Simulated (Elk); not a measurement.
**Single-point calculation of Ce**

The run: single-point calculation of Ce (4 atoms in the cell). Method and program: DFT, PBE, all-electron APW+lo, core hole, Dirac cores, scalar-relativistic bands, spin-polarised (Elk 11.2.3 (patched build)).

The structure was built on a prototype by a generator; it need not be a known phase. The run did not end well. It belongs to a series of runs on one base structure; here: hole of 1 electron in 4d3/2 of atom 1 (Ce).

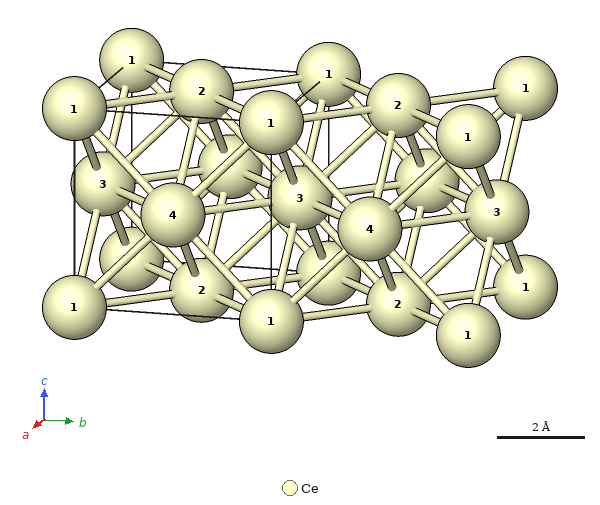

Fig. 1: The structure (ball-and-stick view of the cell of the calculation, repeated 1 × 2 × 1, seen slightly off an axis; atoms are numbered from 1 in the order of the input).

What the run reported:

```csv
quantity,value
outcome,not converged
space group (tolerance 0.01 Å),Fm-3m (225)
total energy,−35473.394565 hartree
Fermi energy,0.353411 hartree
gap on the k-point mesh,none (states at the Fermi level)
hardware,"1 thread of Arm Neoverse V2, 24 GiB of memory available, shared host"
wall time,11 min
peak memory,0.13 GiB
```

Diagnosis:

The run did not converge. Its last values are not results. Warnings of the run: failed to reach self-consistency after 120 loops.

The input (elk.in):
```
tasks
  0
  10

xctype
  20

rgkmax
  7.0

gmaxvr
  12.0

lmaxapw
  8

lmaxo
  6

lmaxi
  3

nrmtscf
  1.5

nempty
  12

epspot
  1e-06

epsengy
  1e-05

maxscl
  120

lradstp
  4

swidth
  0.003

reducebf
  0.5

spinpol
  .true.

sppath
  './'

avec
  8.94999454186 0.00000000000 0.00000000000
  0.00000000000 8.94999454186 0.00000000000
  0.00000000000 0.00000000000 8.94999454186

atoms
  2
  'Ce_h1.in'
  1
  0.000000000000 0.000000000000 0.000000000000   0.000 0.000 -0.500
  'Ce.in'
  3
  0.500000000000 0.500000000000 0.000000000000   0.000 0.000 -0.500
  0.500000000000 0.000000000000 0.500000000000   0.000 0.000 -0.500
  0.000000000000 0.500000000000 0.500000000000   0.000 0.000 -0.500

ngridk
  6 6 6

wplot
  150 100 1
  -0.45 0.75
```

Run as:
```bash
OMP_NUM_THREADS=1 elk
```

Standard output:
```
┌─────────────────────────────────┐
│ Elk code version 11.2.3 started │
└─────────────────────────────────┘

Info(readinput): the functional depends on the density's gradient
 twice the muffin-tin radial points are taken where nrmtscf is not given

┌──────────────────┐
│ Current task : 0 │
└──────────────────┘

Warning(gndstate): failed to reach self-consistency after 120 loops

┌───────────────────┐
│ Current task : 10 │
└───────────────────┘

Info(writedos):
 Total density of states written to TDOS.OUT

 Partial density of states written to PDOS_Sss_Aaaaa.OUT
 for all species and atoms

 Spin-quantisation axis :    0.000000000       0.000000000       1.000000000

 Eigenvalues of a random matrix symmetrised with the site
 symmetries in the Yₗₘ basis written to ELMIREP.OUT for all
 species and atoms. Degenerate eigenvalues correspond to
 irreducible representations of each site symmetry group

 Interstitial density of states written to IDOS.OUT

 Fermi energy is at zero in plots

 DOS units are states/Hartree/unit cell

┌──────────────────┐
│ Elk code stopped │
└──────────────────┘
```

INFO.OUT (set-up, first and last loops):
```
┌─────────────────────────┐
│ Elk code version 11.2.3 │
└─────────────────────────┘

All units are atomic (Hartree, Bohr, etc.)

┌─────────────────────────────────────────────────┐
│ Ground-state run starting from atomic densities │
└─────────────────────────────────────────────────┘

Lattice vectors :
   8.949994542       0.000000000       0.000000000
   0.000000000       8.949994542       0.000000000
   0.000000000       0.000000000       8.949994542

Reciprocal lattice vectors :
  0.7020323060       0.000000000       0.000000000
   0.000000000      0.7020323060       0.000000000
   0.000000000       0.000000000      0.7020323060

Unit cell volume      :    716.9160634
Brillouin zone volume :   0.3459961718

Muffin-tin inner radius fraction :   0.1000000000E-01

Nuclei treated as point charges

Species : 1 (Ce_h1)
 parameters loaded from : Ce_h1.in
 name : cerium
 nuclear charge    :   -58.00000000
 electronic charge :    58.00000000
 atomic mass :    255415.8431
 muffin-tin radius :    3.000000000
 number of radial points in muffin-tin :   1049
 inner part over the whole radius :   0.9648254326E-02
 number on inner part of muffin-tin    :    757
 approximate nuclear radius :   0.9281611070E-04
 number of mesh points to nuclear radius :    396
 atomic positions (lattice), magnetic fields (Cartesian) :
  1 :   0.00000000  0.00000000  0.00000000    0.00000000  0.00000000 -0.50000000

Species : 2 (Ce)
 parameters loaded from : Ce.in
 name : cerium
 nuclear charge    :   -58.00000000
 electronic charge :    58.00000000
 atomic mass :    255415.8431
 muffin-tin radius :    3.000000000
 number of radial points in muffin-tin :   1049
 inner part over the whole radius :   0.9648254326E-02
 number on inner part of muffin-tin    :    757
 approximate nuclear radius :   0.9281611070E-04
 number of mesh points to nuclear radius :    396
 atomic positions (lattice), magnetic fields (Cartesian) :
  1 :   0.50000000  0.50000000  0.00000000    0.00000000  0.00000000 -0.50000000
  2 :   0.50000000  0.00000000  0.50000000    0.00000000  0.00000000 -0.50000000
  3 :   0.00000000  0.50000000  0.50000000    0.00000000  0.00000000 -0.50000000

Total number of atoms per unit cell :    4
Total muffin-tin volume :    452.3893421
 ratio of muffin-tin to unit cell volume :   0.6310213500

Spin treatment :
 spin-polarised
 global magnetic field (Cartesian) :    0.000000000       0.000000000       0.000000000
 collinear magnetisation in z-direction

Number of Bravais lattice symmetries :   48
Number of crystal symmetries         :   48
Crystal has inversion symmetry
Real symmetric eigensolver will be used

k-point grid :      6     6     6
k-point offset :    0.000000000       0.000000000       0.000000000
k-point set is reduced with full crystal symmetry group
Total number of k-points :       20

Muffin-tin radius times maximum |G+k| :    7.000000000
 using average radius
Maximum |G+k| for APW functions       :    2.333333333
Maximum (1/2)|G+k|²                   :    2.722222222
Maximum |G| for potential and density :    12.00000000
Constant for pseudocharge density :    9
 order of it for each species :   16  16
 order of it for pair densities of each species (exact exchange by exxq0 0: 16) :   10  10
Radial integration step length :    4

G-vector grid sizes :     35    35    35
Number of G-vectors :    20863

Maximum angular momentum used for
 APW functions            :    8
 outer part of muffin-tin :    6
 inner part of muffin-tin :    3

Total nuclear charge    :   -232.0000000
Total core charge       :    183.0000000
Total valence charge    :    49.00000000
Total excess charge     :    0.000000000
Total electronic charge :    232.0000000

Effective Wigner radius, rₛ :   0.9035743744

Number of empty states         :     48
Total number of valence states :    146
Total number of core states    :    184

Third-order local-orbitals added for an l without core states : T
Total number of local-orbitals :    108

Exchange-correlation functional :     20     0     0
 Perdew-Burke-Ernzerhof, Phys. Rev. Lett. 77, 3865 (1996)
 gradient requirement :    1
 generalised gradient approximation (GGA)

Smearing type :    3
 Fermi-Dirac
Smearing width :   0.3000000000E-02
Effective electronic temperature (K) :    947.3250744

Mixing type :    3
 Broyden mixing, J. Phys. A: Math. Gen. 17, L317 (1984)

Kohn-Sham potential initialised from atomic data

┌──────────────────────────────┐
│ Self-consistent loop started │
└──────────────────────────────┘

┌─────────────────┐
│ Loop number : 1 │
└─────────────────┘

Energies :
 Fermi                       :     0.29243247106769
 sum of occupied eigenvalues :     -21850.921943689
 electron kinetic            :      37955.716633415
 core electron kinetic       :      37731.581289660
 Coulomb                     :     -72575.575593238
 Coulomb potential           :     -58925.698698480
 nuclear-nuclear             :     -3446.5889213463
 electron-nuclear            :     -79416.086805506
 Hartree                     :      10287.100133615
 Madelung                    :     -43112.726243998
 xc potential                :     -880.88802224327
 xc effective B-field        :    -0.95970986540184E-02
 external B-field            :      0.0000000000000
 exchange                    :     -822.55537903182
 correlation                 :     -12.895998190307
 electron entropic           :    -0.35768624871456E-02
 total energy                :     -35455.313913907
 (external B-field energy excluded from total)

Density of states at Fermi energy :    121.0629862
 (states/Hartree/unit cell)

Estimated indirect band gap :   0.7570750040E-03
 from k-point 10 to k-point 13
Estimated direct band gap   :   0.1227787701E-02
 at k-point 10

Charges :
 core                        :    183.0000000
 valence                     :    49.00000000
 interstitial                :    7.796460897
 muffin-tins (core leakage)
  species : 1 (Ce_h1)
   atom 1                    :    55.41297121     (  0.5188821450E-04)
  species : 2 (Ce)
   atom 1                    :    56.26352263     (  0.6691455230E-04)
   atom 2                    :    56.26352263     (  0.6691455230E-04)
   atom 3                    :    56.26352263     (  0.6691455230E-04)
 total in muffin-tins        :    224.2035391
 total calculated charge     :    231.9977953
 total charge                :    232.0000000
 error                       :   0.2204747150E-02

Moments :
 interstitial                :   0.5296110958
 muffin-tins
  species : 1 (Ce_h1)
   atom 1                    :   0.4581853526
  species : 2 (Ce)
   atom 1                    :   0.3624643643
   atom 2                    :   0.3624643643
   atom 3                    :   0.3624643643
 total in muffin-tins        :    1.545578445
 total moment                :    2.075189541

┌─────────────────┐
│ Loop number : 2 │
└─────────────────┘

Energies :
 Fermi                       :     0.29260571890631
 sum of occupied eigenvalues :     -21852.773236462
 electron kinetic            :      37961.080559614
 core electron kinetic       :      37735.937142391
 Coulomb                     :     -72577.608497478
 Coulomb potential           :     -58924.553781747
 nuclear-nuclear             :     -3446.5889213463
 electron-nuclear            :     -79421.356929169
 Hartree                     :      10290.337353038
 Madelung                    :     -43115.331606604
 xc potential                :     -889.25303868913
 xc effective B-field        :    -0.98075091151652E-02
 external B-field            :      0.0000000000000
 exchange                    :     -822.65832667806
 correlation                 :     -12.896207111874
 electron entropic           :    -0.36260864142488E-02
 total energy                :     -35452.086097740
 (external B-field energy excluded from total)

Density of states at Fermi energy :    122.3970802
 (states/Hartree/unit cell)

Estimated indirect band gap :   0.8591293270E-03
 from k-point 13 to k-point 5
Estimated direct band gap   :   0.1113536756E-02
 at k-point 19

Charges :
 core                        :    183.0000000
 valence                     :    49.00000000
 interstitial                :    7.760110643
 muffin-tins (core leakage)
  species : 1 (Ce_h1)
   atom 1                    :    55.47119462     (  0.5085412242E-04)
  species : 2 (Ce)
   atom 1                    :    56.25623158     (  0.6608858058E-04)
   atom 2                    :    56.25623158     (  0.6608858058E-04)
   atom 3                    :    56.25623158     (  0.6608858058E-04)
 total in muffin-tins        :    224.2398894
 total calculated charge     :    231.9977861
 total charge                :    232.0000000
 error                       :   0.2213878971E-02

Moments :
 interstitial                :   0.5298907797
 muffin-tins
  species : 1 (Ce_h1)
   atom 1                    :   0.4907854357
  species : 2 (Ce)
   atom 1                    :   0.3618804262
   atom 2                    :   0.3618804262
   atom 3                    :   0.3618804262
 total in muffin-tins        :    1.576426714
 total moment                :    2.106317494

RMS change in Kohn-Sham potential (target) :    3.416408054     (  0.1000000000E-05)
Absolute change in total energy (target)   :    3.227816168     (  0.1000000000E-04)

[... loops left out ...]

┌───────────────────┐
│ Loop number : 119 │
└───────────────────┘

Energies :
 Fermi                       :     0.33201604808635
 sum of occupied eigenvalues :     -21877.025407115
 electron kinetic            :      38074.708106874
 core electron kinetic       :      37746.042133286
 Coulomb                     :     -72679.812667508
 Coulomb potential           :     -58724.414874742
 nuclear-nuclear             :     -3446.5889213463
 electron-nuclear            :     -79827.533972225
 Hartree                     :      10594.310226063
 Madelung                    :     -43317.605230137
 xc potential                :     -1227.3184699384
 xc effective B-field        :    -0.53411668031992E-04
 external B-field            :      0.0000000000000
 exchange                    :     -831.74715691946
 correlation                 :     -12.951598525271
 electron entropic           :    -0.21165309593386E-01
 total energy                :     -35449.824481388
 (external B-field energy excluded from total)

Density of states at Fermi energy :    767.7466324
 (states/Hartree/unit cell)

Estimated indirect band gap :   0.2335620882E-03
 from k-point 7 to k-point 5
Estimated direct band gap   :   0.3188973917E-03
 at k-point 7

Charges :
 core                        :    183.0000000
 valence                     :    49.00000000
 interstitial                :    4.473780957
 muffin-tins (core leakage)
  species : 1 (Ce_h1)
   atom 1                    :    62.22084565     (  0.3482488483E-04)
  species : 2 (Ce)
   atom 1                    :    55.10179113     (  0.4375200479E-04)
   atom 2                    :    55.10179113     (  0.4375200479E-04)
   atom 3                    :    55.10179113     (  0.4375200479E-04)
 total in muffin-tins        :    227.5262190
 total calculated charge     :    231.9980636
 total charge                :    232.0000000
 error                       :   0.1936403518E-02

Moments :
 interstitial                :  -0.3271276581E-01
 muffin-tins
  species : 1 (Ce_h1)
   atom 1                    :  -0.8642201539E-02
  species : 2 (Ce)
   atom 1                    :  -0.2538971355E-01
   atom 2                    :  -0.2538971355E-01
   atom 3                    :  -0.2538971355E-01
 total in muffin-tins        :  -0.8481134220E-01
 total moment                :  -0.1175241080

RMS change in Kohn-Sham potential (target) :    1.773561064     (  0.1000000000E-05)
Absolute change in total energy (target)   :    18.41768888     (  0.1000000000E-04)

┌───────────────────┐
│ Loop number : 120 │
└───────────────────┘

Reached self-consistent loops maximum

Energies :
 Fermi                       :     0.35341095679751
 sum of occupied eigenvalues :     -21874.463717503
 electron kinetic            :      38022.978708993
 core electron kinetic       :      37731.167121782
 Coulomb                     :     -72654.940198007
 Coulomb potential           :     -58810.271748456
 nuclear-nuclear             :     -3446.5889213463
 electron-nuclear            :     -79692.155823413
 Hartree                     :      10483.804546752
 Madelung                    :     -43249.804323779
 xc potential                :     -1087.1657933019
 xc effective B-field        :    -0.59871276677113E-02
 external B-field            :      0.0000000000000
 exchange                    :     -828.49449569235
 correlation                 :     -12.922037552605
 electron entropic           :    -0.16543013332171E-01
 total energy                :     -35473.394565273
 (external B-field energy excluded from total)

Density of states at Fermi energy :    529.5473058
 (states/Hartree/unit cell)

Estimated indirect band gap :   0.3170986524E-03
 from k-point 8 to k-point 14
Estimated direct band gap   :   0.6993612161E-03
 at k-point 9

Charges :
 core                        :    183.0000000
 valence                     :    49.00000000
 interstitial                :    5.566757579
 muffin-tins (core leakage)
  species : 1 (Ce_h1)
   atom 1                    :    54.03405299     (  0.4330686144E-04)
  species : 2 (Ce)
   atom 1                    :    57.46639648     (  0.4202890809E-04)
   atom 2                    :    57.46639648     (  0.4202890809E-04)
   atom 3                    :    57.46639648     (  0.4202890809E-04)
 total in muffin-tins        :    226.4332424
 total calculated charge     :    231.9976553
 total charge                :    232.0000000
 error                       :   0.2344660664E-02

Moments :
 interstitial                :  -0.5454364227E-01
 muffin-tins
  species : 1 (Ce_h1)
   atom 1                    :   0.2017498354E-02
  species : 2 (Ce)
   atom 1                    :  -0.4124706761
   atom 2                    :  -0.4124706761
   atom 3                    :  -0.4124706761
 total in muffin-tins        :   -1.235394530
 total moment                :   -1.289938172

┌──────────────────────────────┐
│ Self-consistent loop stopped │
└──────────────────────────────┘

Wrote STATE.OUT
```

File EVALCORE.OUT:
```
Species :    1 (Ce_h1), atom :    1
 n =  1, l =  0, k =  1 :   -1478.172023
 n =  2, l =  0, k =  1 :   -236.1367535
 n =  2, l =  1, k =  1 :   -222.9178394
 n =  2, l =  1, k =  2 :   -206.5011637
 n =  3, l =  0, k =  1 :   -50.32090411
 n =  3, l =  1, k =  1 :   -44.72664781
 n =  3, l =  1, k =  2 :   -41.49625670
 n =  3, l =  2, k =  2 :   -31.72858496
 n =  3, l =  2, k =  3 :   -31.03396444
 n =  4, l =  0, k =  1 :   -9.619639817
 n =  4, l =  1, k =  1 :   -7.540036644
 n =  4, l =  1, k =  2 :   -6.846092426
 n =  4, l =  2, k =  2 :   -3.433338686
 n =  4, l =  2, k =  3 :   -3.311639512

Species :    2 (Ce), atom :    1
 n =  1, l =  0, k =  1 :   -1478.105690
 n =  2, l =  0, k =  1 :   -236.1026796
 n =  2, l =  1, k =  1 :   -222.8722469
 n =  2, l =  1, k =  2 :   -206.4595093
 n =  3, l =  0, k =  1 :   -50.41009061
 n =  3, l =  1, k =  1 :   -44.81028376
 n =  3, l =  1, k =  2 :   -41.58477828
 n =  3, l =  2, k =  2 :   -31.79979264
 n =  3, l =  2, k =  3 :   -31.10722541
 n =  4, l =  0, k =  1 :   -9.753603639
 n =  4, l =  1, k =  1 :   -7.673365873
 n =  4, l =  1, k =  2 :   -6.979784394
 n =  4, l =  2, k =  2 :   -3.565091972
 n =  4, l =  2, k =  3 :   -3.443406683

Species :    2 (Ce), atom :    2
 n =  1, l =  0, k =  1 :   -1478.105690
 n =  2, l =  0, k =  1 :   -236.1026796
 n =  2, l =  1, k =  1 :   -222.8722469
 n =  2, l =  1, k =  2 :   -206.4595093
 n =  3, l =  0, k =  1 :   -50.41009061
 n =  3, l =  1, k =  1 :   -44.81028376
 n =  3, l =  1, k =  2 :   -41.58477828
 n =  3, l =  2, k =  2 :   -31.79979264
 n =  3, l =  2, k =  3 :   -31.10722541
 n =  4, l =  0, k =  1 :   -9.753603639
 n =  4, l =  1, k =  1 :   -7.673365873
 n =  4, l =  1, k =  2 :   -6.979784394
 n =  4, l =  2, k =  2 :   -3.565091972
 n =  4, l =  2, k =  3 :   -3.443406683

Species :    2 (Ce), atom :    3
 n =  1, l =  0, k =  1 :   -1478.105690
 n =  2, l =  0, k =  1 :   -236.1026796
 n =  2, l =  1, k =  1 :   -222.8722469
 n =  2, l =  1, k =  2 :   -206.4595093
 n =  3, l =  0, k =  1 :   -50.41009061
 n =  3, l =  1, k =  1 :   -44.81028376
 n =  3, l =  1, k =  2 :   -41.58477828
 n =  3, l =  2, k =  2 :   -31.79979264
 n =  3, l =  2, k =  3 :   -31.10722541
 n =  4, l =  0, k =  1 :   -9.753603639
 n =  4, l =  1, k =  1 :   -7.673365873
 n =  4, l =  1, k =  2 :   -6.979784394
 n =  4, l =  2, k =  2 :   -3.565091972
 n =  4, l =  2, k =  3 :   -3.443406683
```

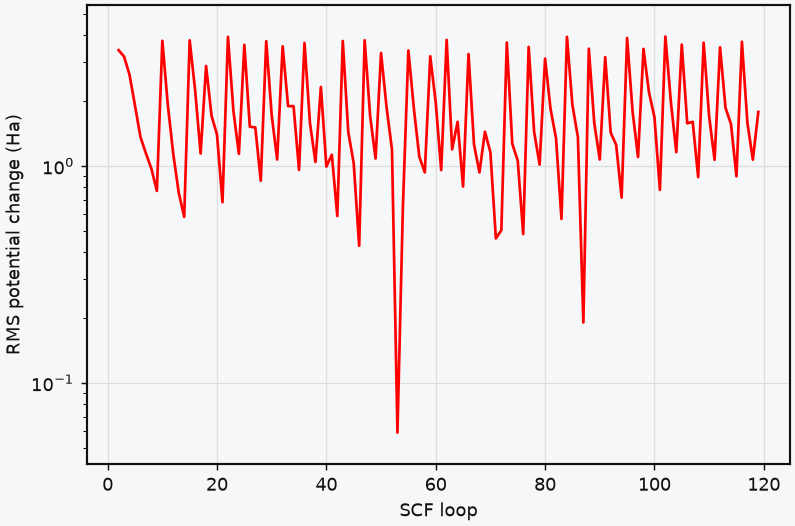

Fig. 2: Convergence of the self-consistent field: RMS potential change against the SCF loop. The residual stalls near 1.5 and no longer falls.
